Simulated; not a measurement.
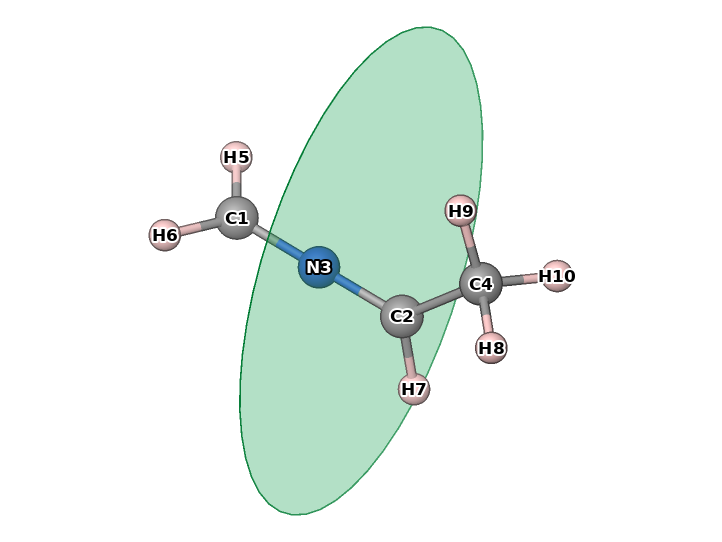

A disc through the centre of mass is drawn in. Depth is shown by fading: the farther an atom, the more it takes the colour of the background. Charge +1, singlet. The geometry was computed by an optimisation with PBE-D4/def2-SVP. No frequency run is at hand to confirm it as a minimum.

Q: Is the plane of the disc a mirror plane of the structure?

A: No. The point group is Cs, with 1 mirror plane, and this plane isn't one of its mirror planes.

Run time: the run behind this (10 atoms in its input) took 8.5 s of wall time on 2 threads of Arm Neoverse V1. The host was shared with other jobs. The program was a development build.
